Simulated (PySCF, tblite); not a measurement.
**C₇H₇N₃S: geometry, infrared bands and NMR shifts**

Aim: predict the infrared bands and NMR shifts of C₇H₇N₃S (`CSc1ccc2cnnn2c1`).

Programs: tblite 0.8.0 and PySCF 2.14.0, with density-fitted response routines of our own. Each step states its level of theory. These are calculated values for one molecule in the gas phase, unless marked as measured. Atoms count from 0, in the outputs and in this text.

## (1) The molecule as given

18 atoms, charge 0, multiplicity 1; geometry from: force field or distance geometry start.

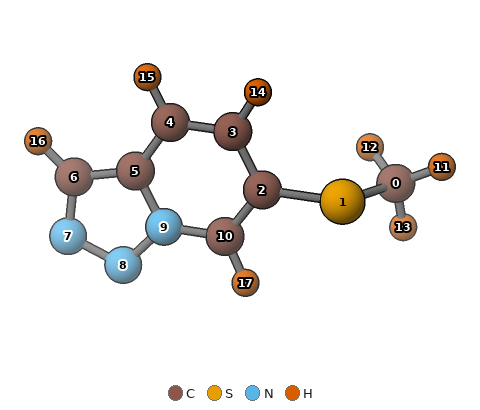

The starting geometry (carbon brown, sulfur amber, nitrogen blue, hydrogen orange), atoms numbered.

## (2) Optimising the geometry with GFN2-xTB

Job settings and geometry (Å):

```
{"job": {"kind": "relax", "xc": "GFN2-xTB", "basis": "xTB"}, "charge": 0, "multiplicity": 1}
C      3.548800     0.279800    -0.736100
S      2.465900     0.337400     0.727300
C      0.749200     0.191000     0.322100
C     -0.038300     1.324000     0.047300
C     -1.373600     1.211300    -0.259500
C     -1.974800    -0.042700    -0.337500
C     -3.245500    -0.488100    -0.625100
N     -3.206600    -1.824000    -0.524100
N     -1.967100    -2.180100    -0.199100
N     -1.216700    -1.126100    -0.075000
C      0.091500    -1.029400     0.235200
H      4.471300     0.869600    -0.572000
H      2.911200     0.682000    -1.543900
H      3.830700    -0.791800    -0.938100
H      0.380300     2.325300     0.098400
H     -1.985900     2.096900    -0.461300
H     -4.103300     0.118900    -0.868300
H      0.654100    -1.947900     0.433200
```

Run with:

```bash
$ OMP_NUM_THREADS=1 python probes_run.py task.json out
```

One launch serves the whole session: the jobs run in the order shown.

**Question.** This job is followed by: GFN2-xTB harmonic vibrations, gas phase; GIAO PBE0/pcSseg-1 NMR shielding, non-relativistic, gas phase. What will the session give for the following? strongest single infrared mode (GFN2-xTB); zero-point energy (GFN2-xTB); ¹³C shifts against TMS (PBE0/pcSseg-1); ¹H shifts against TMS (PBE0/pcSseg-1, means over atoms taken as alike); ³³S shifts against CS2 (PBE0/pcSseg-1); ¹⁵N shifts against NH3 (PBE0/pcSseg-1); surface potential, least and greatest.

The runs gave:

| quantity | value |
| --- | --- |
| strongest single infrared mode (GFN2-xTB) | 1294 cm⁻¹, 63 km/mol |
| zero-point energy (GFN2-xTB) | 81.6 kcal/mol |
| ¹³C shifts against TMS (PBE0/pcSseg-1) | 140.9, 136.5, 135.6, 133.2, 129.3, 123.9, 29.3 ppm |
| ¹H shifts against TMS (PBE0/pcSseg-1, means over atoms taken as alike) | 9.26, 8.23, 8.00, 7.69, 2.37 ppm |
| ³³S shifts against CS2 (PBE0/pcSseg-1) | 2 ppm |
| ¹⁵N shifts against NH3 (PBE0/pcSseg-1) | 397.6, 372.9, 287.4 ppm |
| surface potential, least and greatest | -1.90 V and 1.33 V |

Over 91 steps the energy fell by 0.546 eV; of the close pairs, N7–N8 changed most, 1.330 to 1.287 Å. The lowest mode is imaginary (42i cm⁻¹), so the xTB geometry is not a minimum. The strongest single mode, at 1294 cm⁻¹, has its largest shares on N9, C5, N8 and C6 (the list is cut at 4 atoms). Unscaled tight-binding wavenumbers are off by several per cent, some by more. Its intensities can rank the bands wrongly. At PBE0/pcSseg-1: Shielding is most anisotropic at N7 (span 583 ppm, paramagnetic term -460 ppm). NICS(1)zz of -21 ppm above the planar ring from C2 marks a diatropic (aromatic) ring current. NICS(1)zz of -41 ppm above the planar ring from C5 marks a diatropic (aromatic) ring current. At PBE0/pcSseg-1, counted by nearest atom on the grid, the HOMO lies on C6 23 %; N8 21 %, the LUMO on C4, C10 about 22 % each; C2, C3 about 10 % each.

Wall times with 18 atoms in the input: PBE0/pcSseg-1 NMR shielding in PySCF, 53 s, on one thread of Arm Neoverse V2. The hosts were shared with other jobs, which can slow a run.
